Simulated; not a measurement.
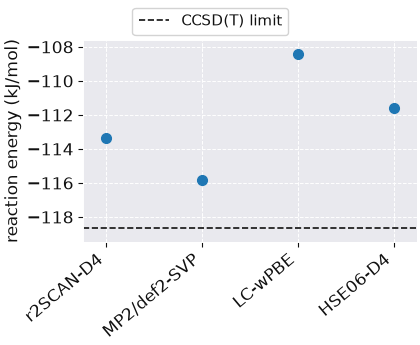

Electronic reaction energy of BSiH₅O (B[SiH2]O) + HI (I) → SiH₃OI (O[SiH2]I) + BH₃ (B) (SMILES in brackets) at several levels (functionals in def2-TZVPP unless a basis is named), isolated molecules at PBE0-D4 triple-zeta geometries, minima by their frequencies, no zero-point or thermal terms. The line is frozen-core CCSD(T) at the basis limit (MP2 extrapolated from triple and quadruple zeta, plus CCSD(T) less MP2 in a smaller set). No dispersion term is added to LC-wPBE. The distance of MP2/def2-SVP to the limit includes basis error. Core potentials past Kr. The limit lies 8.2 kJ/mol from CCSD(T)/def2-TZVPP, so the line itself is uncertain by a part of that.

**What range do the values span, the line included?**

From −118.6 kJ/mol (CCSD(T) limit) to −108.4 kJ/mol (LC-wPBE).

**What do zero-point energy and temperature add?**

Zero-point change 6.9 kJ/mol; at 298.15 K and 1 bar the CCSD(T) limit plus thermal terms gives an enthalpy of reaction of −112.6 and a free energy of −110.1 kJ/mol (harmonic PBE0-D4 modes, ideal gas).

Known limits of this run: outer-core shells are correlated without core-valence functions, which makes the correlated values less sure; spin-orbit coupling is left out, and with I it can shift these values.
